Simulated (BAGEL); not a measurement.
# GaSiH5O (SMILES [SiH3][O][GaH2]): a chain of runs

Wanted: the vertical excitations (CIS/pcseg-0), then the excited states (CIS/pcseg-1), then the vertical excitations (CIS/aug-pcseg-1), then the vertical excitations (CIS/pcseg-2) of GaSiH5O. 

The results are computed with BAGEL 1.2.2.

2 further runs of the same task are left out: 2 set aside as unsound or not needed.

## (1) The molecule

GaSiH5O has 8 atoms, charge 0, and is taken as a singlet. As SMILES, `[SiH3][O][GaH2]`. The shape comes from GFN2-xTB, which is rough for such elements, and wasn't checked as a minimum.

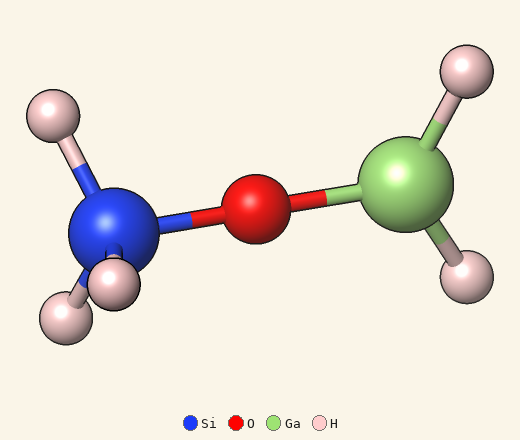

Viewed from a chosen angle; silicon blue, oxygen red, gallium green, hydrogen pink.

## (2) The vertical excitations at CIS/pcseg-0 (density fitting with tzvpp-jkfit, property excitation energy) (run 1)

File job.json:

```json
{ "bagel": [

{
  "title": "molecule",
  "basis": "pcseg-0.json",
  "df_basis": "tzvpp-jkfit",
  "angstrom": "true",
  "geometry": [
    { "atom": "Si", "xyz": [   -0.832010,    1.124310,   -0.506030 ] },
    { "atom": "O", "xyz": [    0.087620,   -0.117080,    0.047940 ] },
    { "atom": "Ga", "xyz": [    1.051840,   -1.423360,    0.638960 ] },
    { "atom": "H", "xyz": [   -2.071700,    0.538850,   -1.020740 ] },
    { "atom": "H", "xyz": [   -0.056520,    1.782820,   -1.559570 ] },
    { "atom": "H", "xyz": [   -1.072240,    2.005450,    0.639700 ] },
    { "atom": "H", "xyz": [    2.559840,   -1.145430,    0.847470 ] },
    { "atom": "H", "xyz": [    0.333180,   -2.765560,    0.912270 ] }
  ]
},
{ "title": "hf" },
{ "title": "cis", "nstate": 4 }

]}
```

The basis set pcseg-0 is read from a file made from the Basis Set Exchange's data (not shown).

Started as:

```sh
BAGEL_NUM_THREADS=1 BAGEL job.json > job.out
```

Standard output:

```text
* using 1 threads per process

  ===============================================================
  ===============================================================

  *** Geometry ***

  { "atom" : "Si", "xyz" : [     -1.572271,      2.124638,     -0.956258 ] },
  { "atom" : "O", "xyz" : [      0.165578,     -0.221249,      0.090593 ] },
  { "atom" : "Ga", "xyz" : [      1.987690,     -2.689761,      1.207459 ] },
  { "atom" : "H", "xyz" : [     -3.914946,      1.018279,     -1.928919 ] },
  { "atom" : "H", "xyz" : [     -0.106807,      3.369042,     -2.947160 ] },
  { "atom" : "H", "xyz" : [     -2.026240,      3.789751,      1.208858 ] },
  { "atom" : "H", "xyz" : [      4.837397,     -2.164549,      1.601486 ] },
  { "atom" : "H", "xyz" : [      0.629619,     -5.226151,      1.723940 ] },

  Number of auxiliary basis functions:      561

  Since a DF basis is specified, we compute 2- and 3-index integrals:
    o Being stored without compression. Storage requirement is 0.013 GB

  Number of basis functions:       54
  Number of electrons      :       58

    * METHOD: MOLECULE                             0.24

  *** RHF ***

  === Nuclear Repulsion ===
   241.8582313581

      * DIIS with orbital gradients will be used.

  === RHF iteration (pcseg-0.json) ===
      0      -2286.76735240          0.02321669           0.06
      1      -2286.83874941          0.01741404           0.06
      2      -2286.90749835          0.00115130           0.06
      3      -2286.90811704          0.00011741           0.06
      4      -2286.90812655          0.00002974           0.06
      5      -2286.90812715          0.00000531           0.06
      6      -2286.90812717          0.00000143           0.06
      7      -2286.90812717          0.00000022           0.06
      8      -2286.90812717          0.00000005           0.06
      9      -2286.90812717          0.00000002           0.06
     10      -2286.90812717          0.00000001           0.06
    * SCF iteration converged.

    * Permanent dipole moment:
           (    0.089555,    -0.112524,     0.050407) a.u.

    * METHOD: HF                                   0.78

  === CIS iteration ===

        0     0     0.24665127     0.00177235      0.04
        0     1     0.35060178     0.00378509      0.00
        0     2     0.35496572     0.00241549      0.00
        0     3     0.36352463     0.00292227      0.00

        1     0     0.24301005     0.00024262      0.03
        1     1     0.32224414     0.00120782      0.00
        1     2     0.32494104     0.00074479      0.00
        1     3     0.33023415     0.00258693      0.00

        2     0     0.24290910     0.00007158      0.03
        2     1     0.31689213     0.00060532      0.00
        2     2     0.32407563     0.00046399      0.00
        2     3     0.32422253     0.00027361      0.00

        3     0     0.24290436     0.00001384      0.03
        3     1     0.31630605     0.00015711      0.00
        3     2     0.32384080     0.00014386      0.00
        3     3     0.32411089     0.00008782      0.00

        4     0     0.24290420     0.00000188      0.03
        4     1     0.31626615     0.00007586      0.00
        4     2     0.32380749     0.00008627      0.00
        4     3     0.32410208     0.00002288      0.00

        5     0     0.24290420     0.00000072      0.03
        5     1     0.31625662     0.00003954      0.00
        5     2     0.32379838     0.00008757      0.00
        5     3     0.32410030     0.00002781      0.00

        6 *   0     0.24290420     0.00000054      0.03
        6     1     0.31625414     0.00001818      0.00
        6     2     0.32378208     0.00009746      0.00
        6     3     0.32409853     0.00002999      0.00

        7 *   0     0.24290420     0.00000046      0.03
        7     1     0.31625391     0.00000698      0.00
        7     2     0.32377745     0.00004771      0.00
        7     3     0.32409808     0.00001509      0.00

        8 *   0     0.24290420     0.00000031      0.03
        8     1     0.31625389     0.00000229      0.00
        8     2     0.32377596     0.00003274      0.00
        8     3     0.32409794     0.00001044      0.00

        9 *   0     0.24290420     0.00000030      0.03
        9     1     0.31625388     0.00000056      0.00
        9     2     0.32377563     0.00001633      0.00
        9     3     0.32409791     0.00000493      0.00

       10 *   0     0.24290420     0.00000028      0.02
       10 *   1     0.31625388     0.00000057      0.00
       10     2     0.32377558     0.00000617      0.00
       10     3     0.32409790     0.00000179      0.00

       11 *   0     0.24290420     0.00000044      0.02
       11 *   1     0.31625388     0.00000058      0.00
       11     2     0.32377557     0.00000270      0.00
       11     3     0.32409790     0.00000077      0.00

       12 *   0     0.24290420     0.00000037      0.01
       12 *   1     0.31625388     0.00000056      0.00
       12     2     0.32377557     0.00000081      0.00
       12 *   3     0.32409790     0.00000025      0.00

    * CIS converged

    * Permanent dipole moment: Transition 0 -> 0
           (    0.014403,     0.005305,    -0.011797) a.u.

    * Permanent dipole moment: Transition 0 -> 1
           (    0.055052,     0.003351,     0.008440) a.u.

    * Permanent dipole moment: Transition 0 -> 2
           (    0.344475,    -0.515121,     0.167107) a.u.

    * Permanent dipole moment: Transition 0 -> 3
           (    0.005289,    -0.067619,     0.044065) a.u.

    * METHOD: CIS                                  0.52

  ===============================================================
```

It took 1.8 s on 1 thread of Intel Xeon Platinum 8488C (Sapphire Rapids), shared host; peak memory 0.11 GiB.

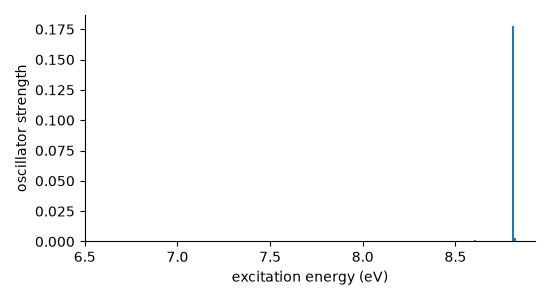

Vertical excitations as sticks.

The roots found:

```tsv
excited state	energy (eV)	strength
1	6.610	0.0001
2	8.606	0.0013
3	8.810	0.1778
4	8.819	0.0028
```

## (3) The excited states at CIS/pcseg-1 (density fitting with tzvpp-jkfit, property excitation energy) (run 2)

File calc.json:

```json
{ "bagel" : [

{
  "title" : "molecule",
  "basis" : "pcseg-1.json",
  "df_basis" : "tzvpp-jkfit",
  "angstrom" : true,
  "geometry" : [
    { "atom" : "Si", "xyz" : [      -0.832010,       1.124310,      -0.506030 ] },
    { "atom" : "O", "xyz" : [       0.087620,      -0.117080,       0.047940 ] },
    { "atom" : "Ga", "xyz" : [       1.051840,      -1.423360,       0.638960 ] },
    { "atom" : "H", "xyz" : [      -2.071700,       0.538850,      -1.020740 ] },
    { "atom" : "H", "xyz" : [      -0.056520,       1.782820,      -1.559570 ] },
    { "atom" : "H", "xyz" : [      -1.072240,       2.005450,       0.639700 ] },
    { "atom" : "H", "xyz" : [       2.559840,      -1.145430,       0.847470 ] },
    { "atom" : "H", "xyz" : [       0.333180,      -2.765560,       0.912270 ] }
  ]
},

{ "title" : "hf" },

{ "title" : "cis", "nstate" : 4 }

]}
```

The basis set pcseg-1 is read from a file made from the Basis Set Exchange's data (not shown).

Started as:

```sh
BAGEL_NUM_THREADS=1 BAGEL calc.json > calc.out
```

Standard output:

```text
* using 1 threads per process

  ===============================================================
  ===============================================================

  *** Geometry ***

  { "atom" : "Si", "xyz" : [     -1.572271,      2.124638,     -0.956258 ] },
  { "atom" : "O", "xyz" : [      0.165578,     -0.221249,      0.090593 ] },
  { "atom" : "Ga", "xyz" : [      1.987690,     -2.689761,      1.207459 ] },
  { "atom" : "H", "xyz" : [     -3.914946,      1.018279,     -1.928919 ] },
  { "atom" : "H", "xyz" : [     -0.106807,      3.369042,     -2.947160 ] },
  { "atom" : "H", "xyz" : [     -2.026240,      3.789751,      1.208858 ] },
  { "atom" : "H", "xyz" : [      4.837397,     -2.164549,      1.601486 ] },
  { "atom" : "H", "xyz" : [      0.629619,     -5.226151,      1.723940 ] },

  Number of auxiliary basis functions:      561

  Since a DF basis is specified, we compute 2- and 3-index integrals:
    o Being stored without compression. Storage requirement is 0.032 GB

  Number of basis functions:       84
  Number of electrons      :       58

    * METHOD: MOLECULE                             0.33

  *** RHF ***

  === Nuclear Repulsion ===
   241.8582313581

      * DIIS with orbital gradients will be used.

  === RHF iteration (pcseg-1.json) ===
      0      -2289.46668200          0.02044438           0.10
      1      -2289.56227982          0.01762025           0.10
      2      -2289.69968062          0.00125734           0.10
      3      -2289.70124189          0.00019651           0.10
      4      -2289.70127156          0.00004079           0.10
      5      -2289.70127301          0.00000699           0.10
      6      -2289.70127307          0.00000162           0.10
      7      -2289.70127308          0.00000053           0.09
      8      -2289.70127308          0.00000012           0.09
      9      -2289.70127308          0.00000003           0.10
     10      -2289.70127308          0.00000001           0.11
    * SCF iteration converged.

    * Permanent dipole moment:
           (   -0.064917,     0.092817,    -0.044084) a.u.

    * METHOD: HF                                   1.33

  === CIS iteration ===

        0     0     0.24957571     0.00155189      0.07
        0     1     0.35418017     0.00217111      0.00
        0     2     0.35925863     0.00201136      0.00
        0     3     0.36158469     0.00159405      0.00

        1     0     0.24027426     0.00018477      0.07
        1     1     0.31483300     0.00074144      0.00
        1     2     0.32859586     0.00085483      0.00
        1     3     0.33380906     0.00179580      0.00

        2     0     0.24020800     0.00003357      0.07
        2     1     0.31165374     0.00031715      0.00
        2     2     0.32569963     0.00016977      0.00
        2     3     0.32698563     0.00040474      0.00

        3     0     0.24020553     0.00000832      0.07
        3     1     0.31117580     0.00012112      0.00
        3     2     0.32551883     0.00008333      0.00
        3     3     0.32643059     0.00011625      0.00

        4     0     0.24020537     0.00000245      0.07
        4     1     0.31113641     0.00006108      0.00
        4     2     0.32548027     0.00005723      0.00
        4     3     0.32637191     0.00007340      0.00

        5     0     0.24020536     0.00000083      0.07
        5     1     0.31112650     0.00003609      0.00
        5     2     0.32546891     0.00004639      0.00
        5     3     0.32634946     0.00008166      0.00

        6 *   0     0.24020536     0.00000060      0.05
        6     1     0.31112364     0.00001680      0.00
        6     2     0.32545378     0.00008078      0.00
        6     3     0.32629469     0.00016439      0.00

        7 *   0     0.24020536     0.00000048      0.05
        7     1     0.31112286     0.00001113      0.00
        7     2     0.32529926     0.00029585      0.00
        7     3     0.32580770     0.00036789      0.00

        8 *   0     0.24020536     0.00000033      0.05
        8     1     0.31112272     0.00000460      0.00
        8     2     0.32492734     0.00027862      0.00
        8     3     0.32559666     0.00012717      0.00

        9 *   0     0.24020536     0.00000033      0.06
        9     1     0.31112271     0.00000125      0.00
        9     2     0.32481919     0.00014022      0.00
        9     3     0.32557779     0.00005425      0.00

       10 *   0     0.24020536     0.00000032      0.05
       10     1     0.31112271     0.00000047      0.00
       10     2     0.32479208     0.00008894      0.00
       10     3     0.32557381     0.00003381      0.00

       11 *   0     0.24020536     0.00000032      0.04
       11 *   1     0.31112271     0.00000047      0.00
       11     2     0.32478151     0.00005054      0.00
       11     3     0.32557229     0.00001919      0.00

       12 *   0     0.24020536     0.00000034      0.04
       12 *   1     0.31112271     0.00000044      0.00
       12     2     0.32477872     0.00003225      0.00
       12     3     0.32557188     0.00001239      0.00

       13 *   0     0.24020536     0.00000033      0.04
       13 *   1     0.31112271     0.00000046      0.00
       13     2     0.32477806     0.00001383      0.00
       13     3     0.32557178     0.00000537      0.00

       14 *   0     0.24020536     0.00000034      0.04
       14 *   1     0.31112271     0.00000042      0.00
       14     2     0.32477795     0.00000620      0.00
       14     3     0.32557176     0.00000243      0.00

       15 *   0     0.24020536     0.00000032      0.04
       15 *   1     0.31112271     0.00000041      0.00
       15     2     0.32477794     0.00000206      0.00
       15     3     0.32557176     0.00000081      0.00

       16 *   0     0.24020536     0.00000032      0.02
       16 *   1     0.31112271     0.00000040      0.00
       16     2     0.32477793     0.00000056      0.00
       16 *   3     0.32557176     0.00000022      0.00

    * CIS converged

    * Permanent dipole moment: Transition 0 -> 0
           (    0.008970,     0.003271,    -0.007478) a.u.

    * Permanent dipole moment: Transition 0 -> 1
           (    0.074218,     0.040086,     0.002045) a.u.

    * Permanent dipole moment: Transition 0 -> 2
           (    0.095995,    -0.128854,     0.000934) a.u.

    * Permanent dipole moment: Transition 0 -> 3
           (    0.033143,    -0.088378,     0.027415) a.u.

    * METHOD: CIS                                  1.24

  ===============================================================
```

It took 3.3 s on 1 thread of Intel Xeon Platinum 8488C (Sapphire Rapids), shared host; peak memory 0.16 GiB.

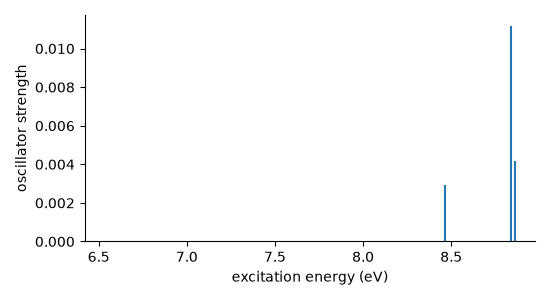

Vertical excitations as sticks.

The roots found:

```tsv
excited state	energy (eV)	strength
1	6.536	0.0001
2	8.466	0.0029
3	8.838	0.0112
4	8.859	0.0042
```

(Part 1 of 2 ends here.)
